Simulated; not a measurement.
# Nb5Ag3: one candidate of a structure search, part 2 of 3

The task: take a trial cell of Nb5Ag3 to zero force and stress.

DFT PBE, scalar-relativistic, plane waves, PAW. Earlier steps stand in the parts before.

## 3. Rough relaxation on the coarse mesh

Contents of input.yaml:

```yaml
crystal:
  lattice:
    - [5.19048631, 0.0, 0.0]
    - [-2.59524315, 4.495093, 0.0]
    - [0.0, 0.0, 6.23891543]
  atoms:
    - { symbol: Nb, position: [0.5, 0.0, 0.5] }
    - { symbol: Nb, position: [0.0, 0.5, 0.5] }
    - { symbol: Nb, position: [0.5, 0.5, 0.5] }
    - { symbol: Nb, position: [0.0, 0.0, 0.5] }
    - { symbol: Nb, position: [0.0, 0.0, 0.0] }
    - { symbol: Ag, position: [0.5, 0.0, 0.0] }
    - { symbol: Ag, position: [0.0, 0.5, 0.0] }
    - { symbol: Ag, position: [0.5, 0.5, 0.0] }
basis:
  ecutwfc: 420
kpoints:
  mp_grid: { grid: [6, 6, 4] }
hamiltonian:
  xc: pbe
scf:
  occupations: { method: gaussian, width: 0.1 }
  lower_state_search: "off"
output:
  forces: true
  stress: true
  eigenvalues: true
relax:
  adjacent_minimum: "off"
  f_tol: 0.04
  max_steps: 70
  cell: { stress_tol: 0.4 }
```

On the command line:

```
$ dft run input.yaml --threads 1 --pin off --max-ram 2560MiB --backend cpu --events-out ev --progress --plain --runs-dir out
```

Output:

```text
Warning: RAYON_NUM_THREADS=1 ignored (pool sized by the plan → 1); use --threads N
Engine: dft, x86_64-unknown-linux-gnu
Pseudopotentials: kind: paw
Pseudopotential: Nb, paw, valence charge 13, recommended cutoff 420 eV (normal), Nb.paw
Pseudopotential: Ag, paw, valence charge 19, recommended cutoff 420 eV (normal), Ag.paw
Functional definition: PBE
  parameter kappa = 0.804
  parameter beta = 0.06672455060314922
  exchange = pbe_x(kappa = kappa, mu = beta*pi^2/3)
  correlation = pbe_c(beta = beta)
Crystal: 8 atoms, lattice volume = 145.565 Å³
Basis set: ecut = 420 eV, 2847 PW (Γ), exchange–correlation on 72×72×90 points (8 copies of the dense FFT grid, shifted against one another)
Bands: 74, of which v1, the nominal top of the filled ones, is band 61 counted from 1 (60 counted from 0)
Symmetry: 24 space group operations
Space group: P6/mmm (ITA 191), of the structure as read, at distance tolerance 5.3e-5 Å
k-points: 21 of 144
Non-local potential: Nb, projectors of the file, l = 0: 3, l = 1: 2, l = 2: 2, l = 3: 1
Non-local potential: Ag, projectors of the file, l = 0: 3, l = 1: 2, l = 2: 2, l = 3: 1
PAW form: soft (Blöchl's): semilocal exchange-correlation on the pseudo side does not see the compensation charge
PAW one-centre angular grid: Nb, 590 points (default); XC on 64 Gauss nodes
PAW one-centre angular grid: Ag, 590 points (default); XC on 64 Gauss nodes
Initial density: superposition of atomic densities (neutral atoms: chi_scale 0, normalization atom), corrected by the library's trained network
Initial wavefunctions: pseudopotential atomic-orbital guess
Functional: x = pbe(κ = 0.804, μ = 0.2195149727645171), c = pbe(β = 0.06672455060314922)
SCF iter   1: F=—  HF=-45523.890500 eV  |F-HF|=—  |Δ(HF+E_count)|=         —  Δρ=2.02e-2  dr2=2.76e0  ethr=1.77e-3  ⟨swp⟩=5.2  Hψ=4920  notcnv=0  defer=1
preconditioner: auto → Kerker (q_TF=auto, 2.649 Å⁻¹)  [metal: Δε(μ)=0.020 eV  Ē_g=5.680 eV  σ=0.100 eV  W_gap=0.11  n_scr=52 (ndim 8)  ℏωp=23.4 eV  f_vac=0.000  D(μ)=7.22/eV (n_scr^D=70)]
SCF iter   2: F=—  HF=-45523.758348 eV  |F-HF|=—  |Δ(HF+E_count)|=   1.32e-1  Δρ=9.84e-3  dr2=6.80e-1  ethr=1.77e-3  ⟨swp⟩=1.0  Hψ=1806  notcnv=0  defer=3
SCF iter   3: F=—  HF=-45523.714992 eV  |F-HF|=—  |Δ(HF+E_count)|=   4.34e-2  Δρ=2.15e-3  dr2=1.53e-2  ethr=5.57e-4  ⟨swp⟩=1.6  Hψ=1485  notcnv=0  defer=4
SCF iter   4: F=—  HF=-45523.712149 eV  |F-HF|=—  |Δ(HF+E_count)|=   2.84e-3  Δρ=8.37e-4  dr2=3.33e-3  ethr=1.25e-5  ⟨swp⟩=2.0  Hψ=2470  notcnv=0  defer=11
SCF iter   5: F=—  HF=-45523.711759 eV  |F-HF|=—  |Δ(HF+E_count)|=   3.91e-4  Δρ=2.48e-4  dr2=2.37e-4  ethr=2.73e-6  ⟨swp⟩=1.3  Hψ=1653  notcnv=0  defer=38
SCF iter   6: F=—  HF=-45523.711728 eV  |F-HF|=—  |Δ(HF+E_count)|=   3.10e-5  Δρ=6.70e-5  dr2=1.07e-5  ethr=1.95e-7  ⟨swp⟩=2.0  Hψ=1977  notcnv=0  defer=42
SCF iter   7: F=—  HF=-45523.711732 eV  |F-HF|=—  |Δ(HF+E_count)|=   4.86e-6  Δρ=3.01e-5  dr2=1.28e-6  ethr=8.80e-9  ⟨swp⟩=2.0  Hψ=2654  notcnv=0  defer=42
SCF iter   8: F=—  HF=-45523.711732 eV  |F-HF|=—  |Δ(HF+E_count)|=   2.38e-7  Δρ=7.70e-6  dr2=1.10e-7  ethr=1.05e-9  ⟨swp⟩=2.1  Hψ=2598  notcnv=0  defer=42
SCF iter   9: F=-45523.711732 eV  HF=-45523.711732 eV  |F-HF|=1.21e-8  |Δ(HF+E_count)|=   9.34e-9  Δρ=2.40e-6  dr2=1.68e-8  ethr=8.20e-11  ⟨swp⟩=8.7  Hψ=4907  notcnv=0
SCF 1 converged in 9 iterations: F = -45523.711732 eV  dr2 = 1.68e-8
relax step   1: F+E_penalty+E_count = -45523.71173212 eV  Δ(F+E_penalty+E_count) = +0.000e0 eV  max|allowed force component| = 1.604e-29 eV/Å  Δτ_max = 0.0000 Å  P = +19.682 GPa  Ω = 145.565 Å³  (9 SCF iters, dr2 threshold 1.00e-7 eV, accepted)
Crystal: 8 atoms, lattice volume = 155.387 Å³
Basis set: ecut = 420 eV, 3027 PW (Γ), exchange–correlation on 72×72×90 points (8 copies of the dense FFT grid, shifted against one another)
Initial density: handed on by an earlier stage of this run
Initial wavefunctions: those handed on with the density
SCF iter   1: F=—  HF=-45526.519455 eV  |F-HF|=—  |Δ(HF+E_count)|=         —  Δρ=2.58e-2  dr2=4.81e0  ethr=3.10e-3  ⟨swp⟩=8.9  Hψ=6189  notcnv=0
preconditioner: auto → Kerker (q_TF=auto, 2.620 Å⁻¹)  [metal: Δε(μ)=0.022 eV  Ē_g=5.571 eV  σ=0.100 eV  W_gap=0.12  n_scr=52 (ndim 8)  ℏωp=22.7 eV  f_vac=0.000  D(μ)=10.47/eV (n_scr^D=108)]
SCF iter   2: F=—  HF=-45526.250650 eV  |F-HF|=—  |Δ(HF+E_count)|=   2.69e-1  Δρ=1.35e-2  dr2=1.61e0  ethr=3.10e-3  ⟨swp⟩=1.0  Hψ=1806  notcnv=0  defer=4
SCF iter   3: F=—  HF=-45526.107267 eV  |F-HF|=—  |Δ(HF+E_count)|=   1.43e-1  Δρ=2.78e-3  dr2=2.26e-2  ethr=1.32e-3  ⟨swp⟩=2.0  Hψ=1672  notcnv=0  defer=25
SCF iter   4: F=—  HF=-45526.104754 eV  |F-HF|=—  |Δ(HF+E_count)|=   2.51e-3  Δρ=1.06e-3  dr2=4.99e-3  ethr=1.85e-5  ⟨swp⟩=1.5  Hψ=1855  notcnv=0  defer=85
SCF iter   5: F=—  HF=-45526.104232 eV  |F-HF|=—  |Δ(HF+E_count)|=   5.22e-4  Δρ=3.57e-4  dr2=4.30e-4  ethr=4.09e-6  ⟨swp⟩=2.0  Hψ=1662  notcnv=0  defer=85
SCF iter   6: F=—  HF=-45526.104180 eV  |F-HF|=—  |Δ(HF+E_count)|=   5.26e-5  Δρ=1.38e-4  dr2=1.01e-4  ethr=3.52e-7  ⟨swp⟩=1.4  Hψ=1479  notcnv=0  defer=85
SCF iter   7: F=—  HF=-45526.104174 eV  |F-HF|=—  |Δ(HF+E_count)|=   6.19e-6  Δρ=3.17e-5  dr2=2.47e-6  ethr=8.32e-8  ⟨swp⟩=1.2  Hψ=1469  notcnv=0  defer=85
SCF iter   8: F=-45526.104173 eV  HF=-45526.104173 eV  |F-HF|=1.34e-7  |Δ(HF+E_count)|=   2.57e-7  Δρ=9.43e-6  dr2=2.70e-7  ethr=6.56e-10  ⟨swp⟩=11.2  Hψ=5800  notcnv=0
SCF 2 converged in 8 iterations: F = -45526.104173 eV  dr2 = 2.70e-7
relax step   2: F+E_penalty+E_count = -45526.10417313 eV  Δ(F+E_penalty+E_count) = -2.392e0 eV  max|allowed force component| = 1.757e-28 eV/Å  Δτ_max = 0.0000 Å  P = +3.635 GPa  Ω = 155.387 Å³  energy of the carried Pulay correction = -3.461e-3 eV  (8 SCF iters, dr2 threshold 8.00e-7 eV, accepted)
Crystal: 8 atoms, lattice volume = 152.582 Å³
Basis set: ecut = 420 eV, 3031 PW (Γ), exchange–correlation on 72×72×90 points (8 copies of the dense FFT grid, shifted against one another)
iter 1 solved again at ethr=8.27e-5 eV; its pass at ethr=3.10e-3 eV (dr2=1.01e-1 eV) is discarded
SCF iter   1: F=—  HF=-45526.751398 eV  |F-HF|=—  |Δ(HF+E_count)|=         —  Δρ=7.04e-3  dr2=1.02e-1  ethr=8.27e-5  ⟨swp⟩=1.0  Hψ=7630  notcnv=0
preconditioner: auto → Kerker (q_TF=auto, 2.628 Å⁻¹)  [metal: Δε(μ)=0.009 eV  Ē_g=5.212 eV  σ=0.100 eV  W_gap=0.05  n_scr=58 (ndim 8)  ℏωp=22.9 eV  f_vac=0.000  D(μ)=11.14/eV (n_scr^D=144)]
SCF iter   2: F=—  HF=-45526.737893 eV  |F-HF|=—  |Δ(HF+E_count)|=   1.35e-2  Δρ=4.11e-3  dr2=3.09e-2  ethr=8.27e-5  ⟨swp⟩=1.0  Hψ=1554  notcnv=0
SCF iter   3: F=—  HF=-45526.731315 eV  |F-HF|=—  |Δ(HF+E_count)|=   6.58e-3  Δρ=8.14e-4  dr2=1.61e-3  ethr=2.53e-5  ⟨swp⟩=2.1  Hψ=1811  notcnv=0
SCF iter   4: F=—  HF=-45526.731134 eV  |F-HF|=—  |Δ(HF+E_count)|=   1.81e-4  Δρ=3.28e-4  dr2=1.75e-4  ethr=1.32e-6  ⟨swp⟩=2.0  Hψ=2035  notcnv=0
SCF iter   5: F=—  HF=-45526.731126 eV  |F-HF|=—  |Δ(HF+E_count)|=   8.82e-6  Δρ=9.58e-5  dr2=1.43e-5  ethr=1.44e-7  ⟨swp⟩=2.1  Hψ=2444  notcnv=0
SCF iter   6: F=—  HF=-45526.731125 eV  |F-HF|=—  |Δ(HF+E_count)|=   3.49e-7  Δρ=1.81e-5  dr2=8.00e-7  ethr=6.56e-10  ⟨swp⟩=3.2  Hψ=5481  notcnv=0
SCF iter   7: F=-45526.731125 eV  HF=-45526.731125 eV  |F-HF|=1.76e-8  |Δ(HF+E_count)|=   1.68e-8  Δρ=4.56e-6  dr2=3.53e-8  ethr=6.56e-10  ⟨swp⟩=3.1  Hψ=4009  notcnv=0
SCF 3 converged in 7 iterations: F = -45526.731125 eV  dr2 = 3.53e-8
relax step   3: F+E_penalty+E_count = -45526.73112525 eV  Δ(F+E_penalty+E_count) = -6.270e-1 eV  max|allowed force component| = 2.866e-29 eV/Å  Δτ_max = 0.0000 Å  P = +3.104 GPa  Ω = 152.582 Å³  energy of the carried Pulay correction = -3.070e-3 eV  (7 SCF iters, dr2 threshold 8.00e-7 eV, accepted)
[... 11 lines left out ...]
relax step   4: F+E_penalty+E_count = -45526.85291013 eV  Δ(F+E_penalty+E_count) = -1.218e-1 eV  max|allowed force component| = 3.132e-28 eV/Å  Δτ_max = 0.0000 Å  P = +1.421 GPa  Ω = 153.319 Å³  energy of the carried Pulay correction = -3.543e-3 eV  (6 SCF iters, dr2 threshold 8.00e-7 eV, accepted)
[... 11 lines left out ...]
relax step   5: F+E_penalty+E_count = -45526.86040536 eV  Δ(F+E_penalty+E_count) = -7.495e-3 eV  max|allowed force component| = 6.942e-29 eV/Å  Δτ_max = 0.0000 Å  P = -0.220 GPa  Ω = 155.402 Å³  energy of the carried Pulay correction = -4.137e-3 eV  (6 SCF iters, dr2 threshold 8.00e-7 eV, accepted)
Basis set: ecut = 420 eV, 3019 PW (Γ), exchange–correlation on 80×80×80 points (8 copies of the dense FFT grid, shifted against one another)
Initial wavefunctions: pseudopotential atomic-orbital guess (no wavefunctions were taken with the density)
iter 1 solved again at ethr=5.34e-8 eV; its pass at ethr=3.10e-3 eV (dr2=6.52e-5 eV) is discarded
SCF iter   1: F=—  HF=-45526.865236 eV  |F-HF|=—  |Δ(HF+E_count)|=         —  Δρ=3.90e-4  dr2=1.30e-5  ethr=5.34e-8  ⟨swp⟩=3.2  Hψ=8520  notcnv=0
preconditioner: auto → Kerker (q_TF=auto, 2.620 Å⁻¹)  [metal: Δε(μ)=0.010 eV  Ē_g=5.087 eV  σ=0.100 eV  W_gap=0.06  n_scr=58 (ndim 8)  ℏωp=22.7 eV  f_vac=0.000  D(μ)=13.12/eV (n_scr^D=150)]
SCF iter   2: F=—  HF=-45526.865549 eV  |F-HF|=—  |Δ(HF+E_count)|=   3.12e-4  Δρ=2.01e-4  dr2=4.11e-6  ethr=1.07e-8  ⟨swp⟩=2.3  Hψ=1943  notcnv=0
SCF iter   3: F=—  HF=-45526.865657 eV  |F-HF|=—  |Δ(HF+E_count)|=   1.08e-4  Δρ=1.66e-5  dr2=1.18e-7  ethr=3.37e-9  ⟨swp⟩=2.1  Hψ=2232  notcnv=0
SCF iter   4: F=—  HF=-45526.865657 eV  |F-HF|=—  |Δ(HF+E_count)|=   3.20e-7  Δρ=3.61e-6  dr2=1.17e-8  ethr=9.67e-11  ⟨swp⟩=2.1  Hψ=2566  notcnv=0
iter 5 did not close the SCF: its close was put off for the readings that it lacked (scf_convergence_deferred on its scf_iter line)
SCF iter   5: F=-45526.865657 eV  HF=-45526.865657 eV  |F-HF|=4.73e-10  |Δ(HF+E_count)|=   4.93e-9  Δρ=6.52e-7  dr2=1.06e-9  ethr=9.61e-12  ⟨swp⟩=2.8  Hψ=2753  notcnv=0
SCF iter   6: F=-45526.865657 eV  HF=-45526.865657 eV  |F-HF|=4.37e-11  |Δ(HF+E_count)|=  9.46e-11  Δρ=1.98e-7  dr2=8.38e-11  ethr=1.00e-12  ⟨swp⟩=2.0  Hψ=4248  notcnv=0
SCF 6 converged in 6 iterations: F = -45526.865657 eV  dr2 = 8.38e-11
relax step   6: F+E_penalty+E_count = -45526.86565721 eV  Δ(F+E_penalty+E_count) = -5.252e-3 eV  max|allowed force component| = 1.925e-28 eV/Å  Δτ_max = 0.0000 Å  P = -0.166 GPa  Ω = 155.402 Å³  stress off target by 2.36e-1 GPa  SCF on the basis re-selected at this cell (its energy is not comparable with the rows above)  (6 SCF iters)
basis re-selected at this cell: Δ(F+E_penalty+E_count) = -5.252e-3 eV, ΔP = +0.054 GPa vs the last step (what re-selecting the basis moved, of the pressure what is left beyond the Pulay correction that the steps carried, after the strain that the cell walked since its last selection, with what the two solves' SCF thresholds leave and, on support functions, any second-order correction that the steps lacked; it is no measure of the basis error at this ecutwfc). The dense FFT grid was sized anew with the basis: this SCF ran on 40×40×40 points, the steps before it on 36×36×45, so part of this shift can come from that change (see relax.cell in the input reference). This SCF's stress stands 2.36e-1 GPa from its target on what of the cell is left free (relax.cell.stress_tol is 4.00e-1 GPa) and its largest allowed force component is 1.92e-28 eV/Å (relax.f_tol is 4.00e-2 eV/Å): within both
SCF converged after 6 iterations
Free energy (F): -45526.865657 eV
Harris-Foulkes:  -45526.865657 eV  (|F-HF|=4.37e-11)
Internal energy: -45526.800036 eV  (E = F + TS)
E sigma→0 (E₀):  -45526.832847 eV
Entropy (-TS):   -0.065621 eV (-8.203 meV/atom)
Fermi energy:    16.054427 eV
--- Per-component energies (eV) ---
  E_band       = -1274.285854
  E_kinetic    = 3548.535121
  E_local      = -11924.563006  (includes V_loc(G=0)·N_el)
  E_nonlocal   = 841.250643
  E_hartree    = 4897.089147
  E_xc         = -1428.348243
  E_vxc        = -1764.271307  (∫ρ·V_xc dr)
  E_paw        = -27071.169562  (= ΣΔE_a)
  E_vpaw       = -1769.416178  (= ΣTr[D̂ρ^β])
  E_aug_tail   = 0.000959  (compensation charges beyond the density's cutoff)
  E_ewald      = -14389.595096
  E_smearing   = -0.065621  (= −TS)
  E_closure    = 0.000000  (closes the sum)
  Σ components = -45526.865657   (vs F -45526.865657, Δ=0.00e0)
--- Forces (eV/Å), atoms counted from 1 ---
  atom   1  Nb     0.00000000     0.00000000     0.00000000
  atom   2  Nb     0.00000000     0.00000000     0.00000000
  atom   3  Nb     0.00000000    -0.00000000     0.00000000
  atom   4  Nb     0.00000000     0.00000000     0.00000000
  atom   5  Nb     0.00000000    -0.00000000     0.00000000
  atom   6  Ag    -0.00000000     0.00000000     0.00000000
  atom   7  Ag     0.00000000     0.00000000     0.00000000
  atom   8  Ag     0.00000000    -0.00000000     0.00000000
  max |Σ_I F_I| component: 1.01e-28 eV/Å
--- Stress (GPa, compression-positive) ---
       -0.131720      -0.000000       0.000000
       -0.000000      -0.131720       0.000000
        0.000000       0.000000      -0.235515
  P = ⅓ Tr σ = -0.1663 GPa (-1.663 kbar)
--- Band table (eV; the first three rows and the last of 21) ---
  k-point 0: bands = ["-76.2358", "-76.2239", "-76.2239", "-39.7644", "-39.7644", "-39.7282", "-39.7188", "-39.7044", "-39.7044", "-39.7021", "-39.5920", "-39.5920", "-39.1197", "-38.8493", "-38.6389", "-38.6389", "-38.4647", "-15.5493", "-15.4893", "-15.4893", "-15.4201", "-15.2228", "-15.2228", "-15.0018", "-14.8332", "-14.8332", "-14.4146", "-14.3764", "-14.3764", "-14.3062", "-14.0381", "-14.0381", "9.2987", "9.9034", "10.0186", "10.0186", "10.2313", "10.2417", "10.4669", "10.4669", "11.1348", "11.1348", "11.6316", "11.6316", "11.8658", "12.1405", "12.1405", "12.4505", "12.6946", "12.8026", "12.8026", "13.0612", "13.9893", "14.2173", "14.2173", "14.7677", "15.2683", "16.0383", "16.0383", "16.2533", "16.5357", "16.5357", "16.6924", "16.6924", "17.3226", "17.3226", "18.5762", "18.7043", "18.7043", "18.9854", "18.9854", "19.5600", "19.8623", "19.8623"]
  k-point 1: bands = ["-76.2358", "-76.2239", "-76.2239", "-39.7644", "-39.7644", "-39.7282", "-39.7207", "-39.7058", "-39.7058", "-39.7021", "-39.5920", "-39.5920", "-39.1166", "-38.8479", "-38.6372", "-38.6372", "-38.4674", "-15.5494", "-15.4853", "-15.4853", "-15.2964", "-15.2264", "-15.2264", "-15.0087", "-14.8368", "-14.8368", "-14.4425", "-14.4146", "-14.3770", "-14.3770", "-14.0385", "-14.0385", "9.5020", "9.9364", "10.0311", "10.0311", "10.3779", "10.4657", "10.6124", "10.6124", "11.3607", "11.3607", "11.6794", "11.6794", "11.8912", "12.1606", "12.1619", "12.1619", "12.6864", "12.7593", "12.7593", "13.0613", "13.8389", "13.8389", "13.9090", "14.3840", "14.8744", "16.0940", "16.0940", "16.4046", "16.4046", "16.5270", "16.5270", "17.4455", "17.6736", "17.6736", "18.2983", "18.2983", "18.4539", "18.8144", "18.8145", "18.8145", "19.6480", "19.6480"]
  k-point 2: bands = ["-76.2358", "-76.2239", "-76.2239", "-39.7644", "-39.7644", "-39.7282", "-39.7225", "-39.7072", "-39.7072", "-39.7021", "-39.5920", "-39.5920", "-39.1136", "-38.8466", "-38.6355", "-38.6355", "-38.4701", "-15.5495", "-15.4813", "-15.4813", "-15.2300", "-15.2300", "-15.0858", "-15.0438", "-14.8404", "-14.8404", "-14.6374", "-14.4147", "-14.3775", "-14.3775", "-14.0389", "-14.0389", "9.6626", "9.9776", "10.0436", "10.0436", "10.5415", "10.7861", "10.7861", "11.2560", "11.3478", "11.5132", "11.5132", "11.8616", "11.8616", "11.9171", "12.1839", "12.1839", "12.6709", "12.6968", "12.6968", "13.0613", "13.3427", "13.4469", "13.4469", "13.9913", "16.1683", "16.4493", "16.4493", "16.4559", "16.4559", "16.4980", "16.4980", "16.5187", "16.5187", "16.9275", "18.3354", "18.3538", "18.3538", "18.8243", "19.4125", "19.4125", "19.5572", "19.5572"]
  k-point 20: bands = ["-76.2299", "-76.2299", "-76.2239", "-39.7664", "-39.7340", "-39.7340", "-39.7148", "-39.7148", "-39.7072", "-39.6596", "-39.6596", "-39.6008", "-39.1018", "-38.7268", "-38.7268", "-38.6540", "-38.4840", "-15.2392", "-15.2392", "-15.0904", "-15.0904", "-15.0884", "-14.9362", "-14.9284", "-14.9284", "-14.8900", "-14.8900", "-14.8548", "-14.6518", "-14.3881", "-14.3075", "-14.3075", "10.6690", "10.8300", "10.8300", "10.9202", "10.9933", "10.9933", "11.0246", "11.0246", "11.2082", "11.4046", "11.4046", "11.5293", "11.5293", "11.7840", "12.0156", "12.3040", "12.3040", "13.1941", "13.8789", "13.8789", "14.4143", "14.8495", "14.8495", "14.8778", "14.9775", "14.9775", "15.2989", "15.2989", "15.8080", "15.8080", "15.8316", "15.8832", "16.2875", "16.2875", "17.0926", "17.2743", "17.2743", "17.4697", "17.4697", "17.6821", "18.2505", "18.4036"]
--- Relaxed structure (5 steps of the walk, 5 accepted, 1 SCFs on fresh bases) ---
  F+E_penalty+E_count = -45526.86565721 eV   max|allowed force component| = 1.925e-28 eV/Å   (the final SCF, on the basis selected at the relaxed cell)
  cell:  # Å, volume = 155.4018 Å³
    - [5.6454971973801955, -3.1398110388472368e-9, 0.0]
    - [-2.8227485959709417, 4.889143991495006, 0.0]
    - [0.0, 0.0, 5.630163768049537]
  atoms:
    - { symbol: Nb, position: [0.5000000000000001, 5.169878828456423e-26, 0.5] }
    - { symbol: Nb, position: [2.7755575615628914e-17, 0.5000000000000001, 0.5] }
    - { symbol: Nb, position: [0.5000000000000001, 0.5000000000000001, 0.5] }
    - { symbol: Nb, position: [3.388775319003657e-35, 1.3277537654529242e-35, 0.5] }
    - { symbol: Nb, position: [-3.428342466853696e-35, -5.81310681453055e-35, 0.0] }
    - { symbol: Ag, position: [0.5000000000000001, 5.169878828456423e-26, 0.0] }
    - { symbol: Ag, position: [2.7755575615628914e-17, 0.5000000000000001, 0.0] }
    - { symbol: Ag, position: [0.5000000000000001, 0.5000000000000001, 0.0] }
```

Run time: 57 s. Hardware: 1 thread of Intel Xeon at 2.80GHz (Skylake/Cascade Lake), shared host; peak memory 0.59 GiB.

Relaxation path:

```
step  energy from step 1 (eV/cell)  largest force component (eV/Å)  pressure (GPa)  volume (Å³)
   1                        0.0000                          0.0000           19.68       145.56
   2                       -2.3924                          0.0000            3.64       155.39
   3                       -3.0194                          0.0000            3.10       152.58
   4                       -3.1412                          0.0000            1.42       153.32
   5                       -3.1487                          0.0000           -0.22       155.40
   6                       -3.1539                          0.0000           -0.17       155.40
```

Step 1 is the start. Step 6 repeats the geometry before it on a plane-wave basis chosen anew for that cell, so its energy need not be comparable with the rows above.

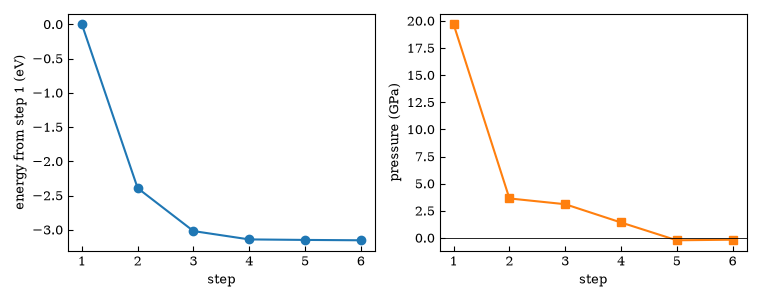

Energy and pressure along the relaxation.

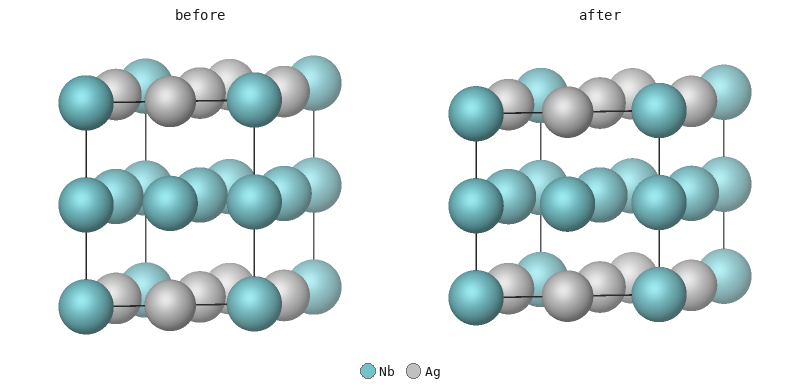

Before and after, at one scale.

|  | before | after | change |
| --- | --- | --- | --- |
| a (Å) | 5.190 | 5.645 | +8.8 % |
| b (Å) | 5.190 | 5.645 | +8.8 % |
| c (Å) | 6.239 | 5.630 | -9.8 % |
| volume (Å³/atom) | 18.20 | 19.43 | +6.8 % |
| shortest distance (Å) | 2.595 | 2.815 | +8.5 % |
| space group (0.01 Å) | P6/mmm | P6/mmm | same |

The run keeps the 24 symmetry operations of the start, so it could not have lowered the symmetry.

(Part 2 of 3 ends here.)
